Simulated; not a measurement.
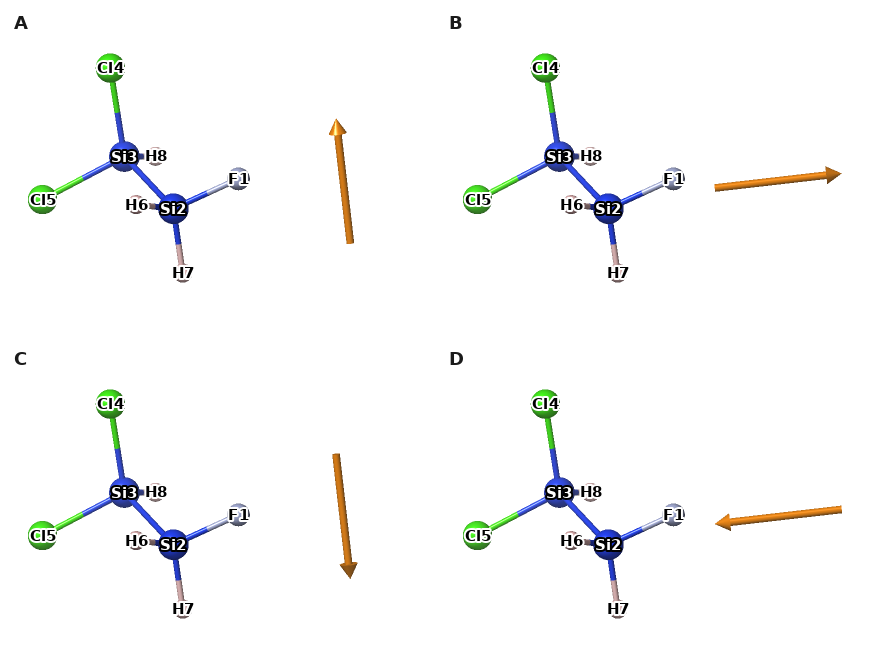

The same molecule four times, each with an arrow. The geometry was computed by an optimisation with PBE0-D4/def2-TZVP. Properties computed with RKS r2SCAN-D4/def2-TZVPP.

### Which arrow points along the dipole moment, from the negative to the positive end?

C. The dipole moment is 0.98 D; it points from the side of Cl4 to the side of H7 (the outermost atoms at the two ends).

Run time: the r2SCAN-D4/def2-TZVPP single point behind this (8 atoms in its input) took 3.4 s on 4 threads of Intel Xeon at 2.6 GHz. The host was shared, and the program was a development build.
